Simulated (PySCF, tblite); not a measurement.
# PO₂+: changes of charge

Aim: compute the changes of charge of PO₂+ (`O=[P+]=O`).

Computed with tblite 0.8.0 and PySCF 2.14.0 and routines of our own; the level stands in each step. Atoms count from 0.

## 1. The system as given

3 atoms, charge 1, multiplicity 1; geometry from: start built from the parent or by distance geometry.

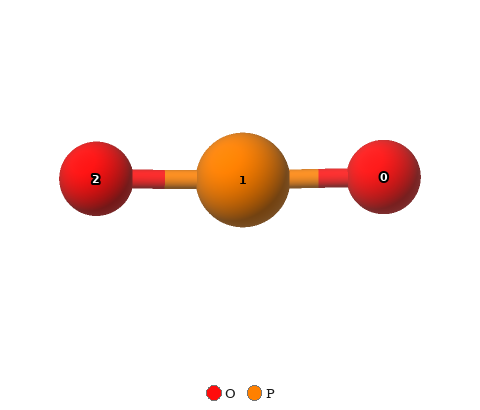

The starting geometry (oxygen red, phosphorus orange).

## 2. Geometry optimisation with GFN2-xTB

Job settings and geometry (Å):

```
{"job": {"kind": "relax", "xc": "GFN2-xTB", "basis": "xTB"}, "charge": 1, "multiplicity": 1}
O     -1.492700     0.173700    -0.005300
P     -0.012600     0.106100    -0.023000
O      1.528300     0.025500     0.003200
```

Launch:

```
OMP_NUM_THREADS=1 python redox_run.py task.json out
```

The driver reads the jobs from task.json and runs them one after another.

Log:

```text
step      E/eV     max force
  0    -274.79329    6.921
  1    -275.50066    2.414
  2    -275.45591    4.743
  3    -275.54225    0.982
  4    -275.54444    0.362
  5    -275.54547    0.068
  6    -275.54554    0.051
  7    -275.54577    0.051
  8    -275.54579    0.016
  9    -275.54579    0.001
```

Step by step: (the energy doesn't fall at every step)

```csv
step,energy from step 0 (eV),largest force (eV/Å)
0,0.0000,6.9205
1,-0.7074,2.4140
2,-0.6626,4.7434
3,-0.7490,0.9818
4,-0.7511,0.3617
5,-0.7522,0.0680
6,-0.7523,0.0512
7,-0.7525,0.0506
8,-0.7525,0.0160
9,-0.7525,0.0010
```

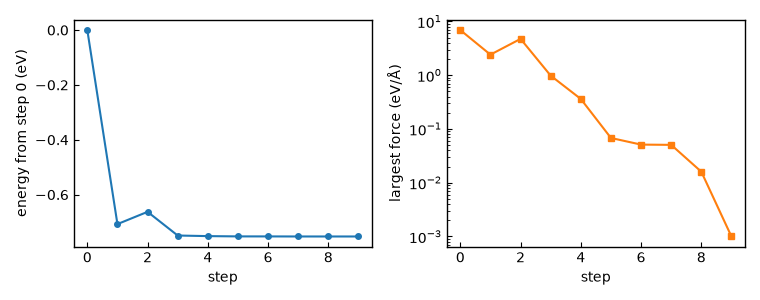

Energy and largest force along the relaxation.

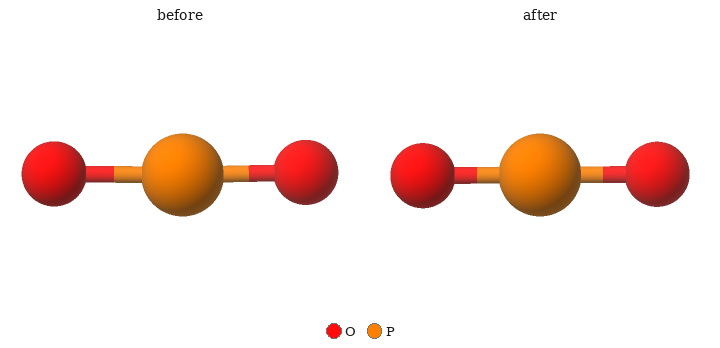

The geometry before (left) and after (right).

Distances of close pairs at the start and the end, largest changes first:

```csv
bond,before (Å),after (Å),change (Å)
P1–O2,1.543,1.408,-0.136
O0–P1,1.482,1.408,-0.074
```

The final coordinates are the input of the step that follows.

## 3. Harmonic vibrations with GFN2-xTB

Job settings and geometry (Å):

```
{"job": {"kind": "ir", "xc": "GFN2-xTB", "basis": "xTB"}, "charge": 1, "multiplicity": 1}
O     -1.398339     0.170727    -0.012210
P      0.007657     0.101773    -0.008353
O      1.413644     0.032830    -0.004544
```

Log:

```text
mode    cm-1     km/mol
  1     305.4     35.25
  2     305.5     35.26
  3    1197.6      0.00
  4    1653.5    242.79
ZPE 20.707  H(298)-E 31.605  G(298)-E -37.050 kJ/mol  S 230.27 J/(mol K)
```

The strongest bands and the atoms that carry them (share of the mass-weighted mode):

```csv
cm⁻¹,km/mol,atoms
305,35.2,"P1 51 %, O2 25 %, O0 25 %"
306,35.3,"P1 51 %, O2 25 %, O0 25 %"
1654,242.8,"P1 51 %, O2 25 %, O0 25 %"
```

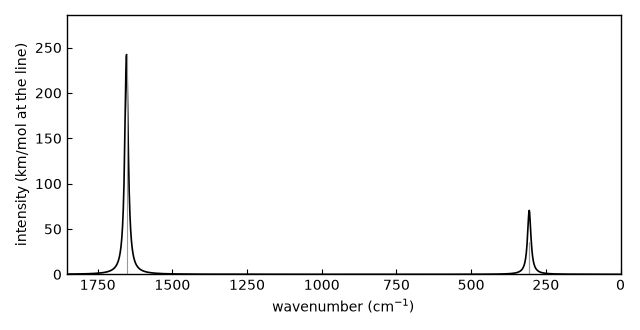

The infrared spectrum from these modes, unscaled. Lines are broadened to a width of 14 cm⁻¹ (Lorentzian).

## 4. Relaxing the molecule at PBE0-D3(BJ)/def2-SVP

Job settings and geometry (Å):

```
{"job": {"xc": "PBE0", "basis": "def2-SVP", "d3": "d3bj", "grid": 1, "kind": "geom"}, "charge": 1, "multiplicity": 1}
O     -1.398339     0.170727    -0.012210
P      0.007657     0.101773    -0.008353
O      1.413644     0.032830    -0.004544
```

Log:

```text
step   0  E = -490.85971400  max force = 0.058179
step   1  E = -490.86350140  max force = 0.000300
step   2  E = -490.86350265  max force = 0.000107
optimisation converged
```

Run time: 1.3 s. Hardware: 1 thread of Arm Neoverse V2, shared host.

Along the way:

```csv
step,energy from step 0 (eV),largest force component (eV/Å)
0,0.0000,2.9917
1,-0.1031,0.0154
2,-0.1031,0.0055
```

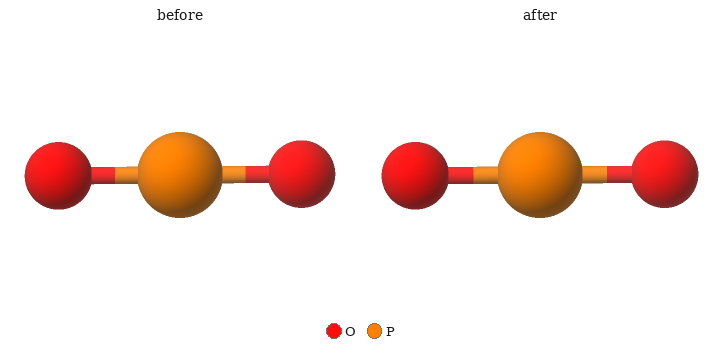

The geometry before (left) and after (right).

Close pairs (by a distance rule), those that changed most:

```csv
bond,before (Å),after (Å),change (Å)
P1–O2,1.408,1.443,+0.036
O0–P1,1.408,1.443,+0.036
```

The end geometry stands in the next job.

```csv
at the end point,value
point group (found at 0.08 Å tolerance),Dinfh
"rotational constants (GHz, main isotopes)","7.583, 7.583"
```

## 5. Harmonic vibrations (PO2+): PBE0-D3(BJ)/def2-SVP

Job settings and geometry (Å):

```
{"job": {"xc": "PBE0", "basis": "def2-SVP", "d3": "d3bj", "grid": 2, "kind": "hessian"}, "charge": 1, "multiplicity": 1}
O     -1.433964     0.177814    -0.013079
P      0.007406     0.101778    -0.008438
O      1.448776     0.025743    -0.003806
```

Log:

```text
coarse grid: 3800 points
cycle   1  E = -490.5477070965  dE =  1.141e+00  |g| = 1.019e+00  |ddm| = 2.454e+00
cycle   2  E = -489.6063836517  dE =  9.413e-01  |g| = 2.343e+00  |ddm| = 2.693e+00
cycle   3  E = -490.7943897214  dE = -1.188e+00  |g| = 3.671e-02  |ddm| = 1.783e+00
cycle   4  E = -490.7946160183  dE = -2.263e-04  |g| = 1.938e-02  |ddm| = 5.704e-02
cycle   5  E = -490.7946769570  dE = -6.094e-05  |g| = 3.952e-03  |ddm| = 1.203e-02
cycle   6  E = -490.7946804199  dE = -3.463e-06  |g| = 2.502e-04  |ddm| = 3.826e-03
final grid: 34344 points
cycle   7  E = -490.8635277104  dE =  1.758e-06  |g| = 8.243e-03  |ddm| = 1.478e-02
cycle   8  E = -490.8634797353  dE =  4.798e-05  |g| = 1.755e-02  |ddm| = 1.654e-02
cycle   9  E = -490.8635404355  dE = -6.070e-05  |g| = 7.230e-04  |ddm| = 1.238e-02
cycle  10  E = -490.8635405591  dE = -1.235e-07  |g| = 3.273e-05  |ddm| = 8.938e-04
cycle  11  E = -490.8635405586  dE =  4.945e-10  |g| = 5.855e-05  |ddm| = 5.600e-05
cycle  12  E = -490.8635405593  dE = -7.053e-10  |g| = 8.550e-06  |ddm| = 4.029e-05
cycle  13  E = -490.8635405593  dE = -1.774e-11  |g| = 2.777e-07  |ddm| = 6.756e-06
converged SCF energy = -490.8635405593

mode    cm-1
  1     308.4
  2     308.4
  3    1128.6
  4    1616.0
ZPE 20.106  H(298)-E 31.000  G(298)-E -37.757 kJ/mol  S 230.61 J/(mol K)
```

It took 4.6 s on 1 thread of Arm Neoverse V2, shared host; peak memory 0.54 GiB.

Zero-point energy 20.11 kJ/mol (xTB gave 20.71).

## 6. Single point (PO2+): PBE0-D3(BJ)/ma-def2-TZVP

Geometry: PBE0-D3(BJ)/def2-SVP.

Job settings and geometry (Å):

```
{"job": {"kind": "sp", "xc": "PBE0", "basis": "ma-def2-TZVP", "d3": "d3bj", "grid": 2}, "charge": 1, "multiplicity": 1}
O     -1.433964     0.177814    -0.013079
P      0.007406     0.101778    -0.008438
O      1.448776     0.025743    -0.003806
```

Log:

```text
coarse grid: 3800 points
cycle   1  E = -490.9574263123  dE =  1.123e+00  |g| = 1.021e+00  |ddm| = 1.968e+00
cycle   2  E = -490.0005163030  dE =  9.569e-01  |g| = 2.450e+00  |ddm| = 2.174e+00
cycle   3  E = -491.1858561582  dE = -1.185e+00  |g| = 5.250e-02  |ddm| = 1.450e+00
cycle   4  E = -491.1861535035  dE = -2.973e-04  |g| = 3.176e-02  |ddm| = 5.759e-02
cycle   5  E = -491.1863037992  dE = -1.503e-04  |g| = 5.680e-03  |ddm| = 1.392e-02
cycle   6  E = -491.1863106096  dE = -6.810e-06  |g| = 9.931e-05  |ddm| = 4.925e-03
final grid: 34344 points
cycle   7  E = -491.1888370253  dE = -1.076e-06  |g| = 8.415e-03  |ddm| = 1.332e-02
cycle   8  E = -491.1887924402  dE =  4.459e-05  |g| = 1.762e-02  |ddm| = 1.299e-02
cycle   9  E = -491.1888483121  dE = -5.587e-05  |g| = 1.187e-03  |ddm| = 9.861e-03
cycle  10  E = -491.1888485489  dE = -2.369e-07  |g| = 8.086e-05  |ddm| = 8.415e-04
cycle  11  E = -491.1888485498  dE = -9.063e-10  |g| = 3.588e-05  |ddm| = 4.844e-05
converged SCF energy = -491.1888485498
```

Wall time 0.85 s (1 thread of Arm Neoverse V2, shared host).

## 7. Single point (PO2 radical): PBE0-D3(BJ)/ma-def2-TZVP

Geometry: PBE0-D3(BJ)/def2-SVP, that of another charge or spin state.

Job settings and geometry (Å):

```
{"job": {"kind": "sp", "xc": "PBE0", "basis": "ma-def2-TZVP", "d3": "d3bj", "grid": 2}, "charge": 0, "multiplicity": 2}
O     -1.433964     0.177814    -0.013079
P      0.007406     0.101778    -0.008438
O      1.448776     0.025743    -0.003806
```

Log:

```text
final grid: 34344 points
cycle   1  E = -491.5403897210  dE = -1.708e-02  |g| = 2.140e-01  |ddm| = 5.670e-01
cycle   2  E = -491.5346390827  dE =  5.751e-03  |g| = 2.627e-01  |ddm| = 3.503e-01
cycle   3  E = -491.5544415558  dE = -1.980e-02  |g| = 8.751e-02  |ddm| = 1.513e-01
cycle   4  E = -491.5574226194  dE = -2.981e-03  |g| = 3.665e-03  |ddm| = 6.489e-02
cycle   5  E = -491.5574419490  dE = -1.933e-05  |g| = 1.405e-03  |ddm| = 6.532e-03
cycle   6  E = -491.5574479376  dE = -5.989e-06  |g| = 7.066e-04  |ddm| = 4.598e-03
cycle   7  E = -491.5574481794  dE = -2.418e-07  |g| = 1.136e-03  |ddm| = 1.350e-03
cycle   8  E = -491.5574487621  dE = -5.828e-07  |g| = 1.504e-04  |ddm| = 8.119e-04
cycle   9  E = -491.5574487752  dE = -1.305e-08  |g| = 9.251e-06  |ddm| = 1.843e-04
cycle  10  E = -491.5574487752  dE = -3.092e-11  |g| = 3.149e-06  |ddm| = 1.645e-05
converged SCF energy = -491.5574487752
```

It took 1.7 s on 1 thread of Arm Neoverse V2, shared host.

## 8. Relaxing the molecule with GFN2-xTB

This step treats PO2 radical, labelled `[O]P=O` (the label fixes atoms and charge, not where charge and spin sit).

Job settings and geometry (Å):

```
{"job": {"kind": "relax", "xc": "GFN2-xTB", "basis": "xTB"}, "charge": 0, "multiplicity": 2}
O     -1.417700     0.171700    -0.018400
P     -0.003300     0.110400    -0.031500
O      1.466200     0.018100    -0.000600
```

Log:

```text
step      E/eV     max force
  0    -286.87533    5.202
  1    -287.23804    5.657
  2    -287.69537    5.099
  3    -288.11131    5.345
  4    -289.24283    3.296
  5    -289.39226    2.153
  6    -289.42588    0.467
  7    -289.42792    0.058
  8    -289.42795    0.010
```

Relaxation path:

```csv
step,energy from step 0 (eV),largest force (eV/Å)
0,0.0000,5.2022
1,-0.3627,5.6567
2,-0.8200,5.0986
3,-1.2360,5.3451
4,-2.3675,3.2958
5,-2.5169,2.1532
6,-2.5505,0.4668
7,-2.5526,0.0581
8,-2.5526,0.0097
```

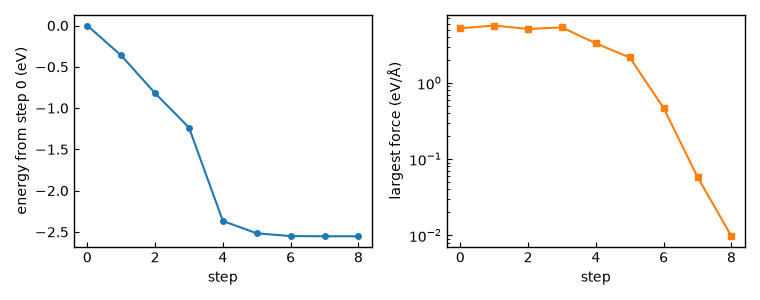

Energy and force, step by step.

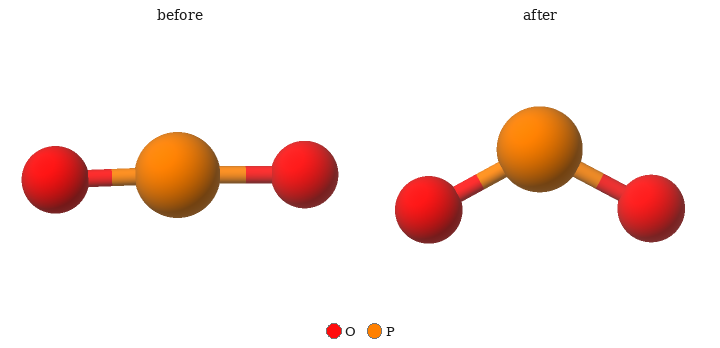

Before and after, at one scale.

Close pairs (by a distance rule), those that changed most:

```csv
bond,before (Å),after (Å),change (Å)
O0–P1,1.416,1.464,+0.048
P1–O2,1.473,1.464,-0.009
```

The final coordinates are the input of the step that follows.

## 9. Vibrational analysis with GFN2-xTB

Job settings and geometry (Å):

```
{"job": {"kind": "ir", "xc": "GFN2-xTB", "basis": "xTB"}, "charge": 0, "multiplicity": 2}
O     -1.282776     0.054280     0.153469
P      0.037590     0.349615    -0.405621
O      1.290366    -0.103635     0.201722
```

Log:

```text
mode    cm-1     km/mol
  1     442.4     37.06
  2    1139.7     10.40
  3    1268.4    230.04
ZPE 17.050  H(298)-E 27.765  G(298)-E -48.215 kJ/mol  S 254.84 J/(mol K)
```

The strongest bands and the atoms that carry them (share of the mass-weighted mode):

```csv
cm⁻¹,km/mol,atoms
442,37.1,"O0 34 %, O2 34 %, P1 32 %"
1140,10.4,"O2 41 %, O0 40 %, P1 19 %"
1268,230.0,"P1 44 %, O0 28 %, O2 28 %"
```

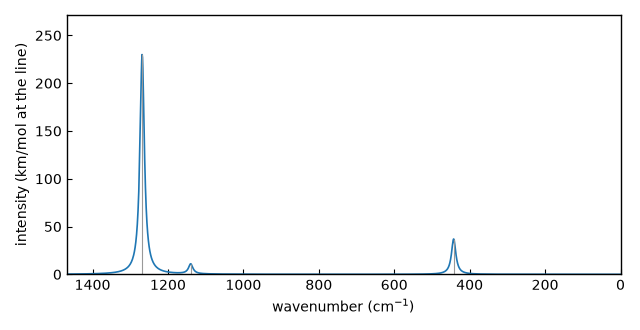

The infrared spectrum from these modes, unscaled. Lines are broadened to a width of 14 cm⁻¹ (Lorentzian).

## 10. Relaxing the molecule at PBE0-D3(BJ)/def2-SVP

This step treats PO₂ radical, labelled `[O]P=O` (the label fixes atoms and charge, not where charge and spin sit).

Job settings and geometry (Å):

```
{"job": {"xc": "PBE0", "basis": "def2-SVP", "d3": "d3bj", "grid": 1, "kind": "geom"}, "charge": 0, "multiplicity": 2}
O     -1.282776     0.054280     0.153469
P      0.037590     0.349615    -0.405621
O      1.290366    -0.103635     0.201722
```

Log:

```text
step   0  E = -491.25192695  max force = 0.038783
step   1  E = -491.25687796  max force = 0.007803
step   2  E = -491.25712001  max force = 0.002057
step   3  E = -491.25715928  max force = 0.000421
step   4  E = -491.25718802  max force = 0.001217
step   5  E = -491.25719168  max force = 0.001829
step   6  E = -491.25719636  max force = 0.001470
step   7  E = -491.25719916  max force = 0.001239
step   8  E = -491.25720328  max force = 0.000824
step   9  E = -491.25720581  max force = 0.000390
step  10  E = -491.25720636  max force = 0.000210
optimisation converged
```

Wall time 6.1 s (1 thread of Arm Neoverse V2, shared host).

Step by step:

```csv
step,energy from step 0 (eV),largest force component (eV/Å)
0,0.0000,1.9943
1,-0.1347,0.4012
2,-0.1413,0.1058
3,-0.1424,0.0216
4,-0.1432,0.0626
5,-0.1433,0.0941
6,-0.1434,0.0756
7,-0.1435,0.0637
8,-0.1436,0.0424
9,-0.1436,0.0201
10,-0.1437,0.0108
```

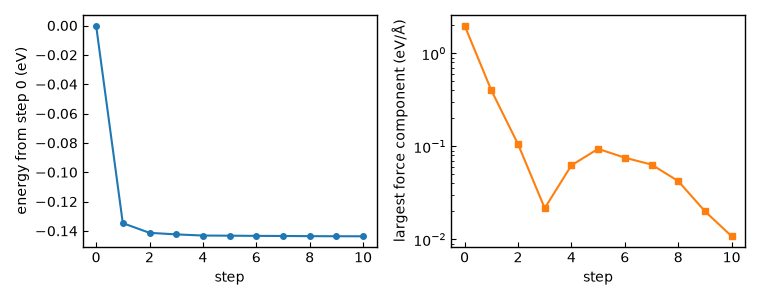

Energy and force, step by step.

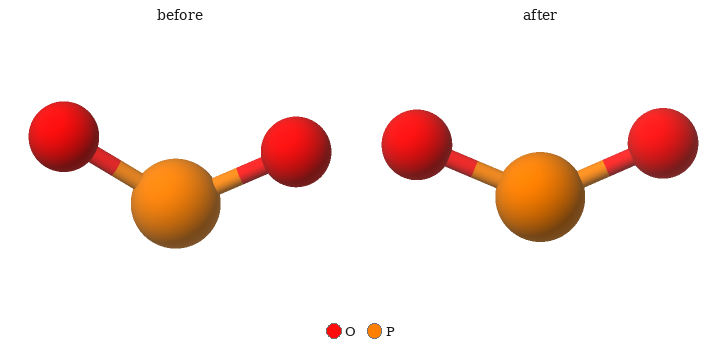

Before and after, at one scale.

Distances of close pairs at the start and the end, largest changes first:

```csv
bond,before (Å),after (Å),change (Å)
O0–P1,1.464,1.484,+0.020
P1–O2,1.464,1.484,+0.020
```

The final coordinates are the input of the step that follows.

```csv
at the end point,value
point group (found at 0.08 Å tolerance),C2v
"rotational constants (GHz, main isotopes)","93.337, 8.497, 7.788"
dipole moment (D),1.49
⟨S²⟩,0.756
```

[end of part 1 of 3]
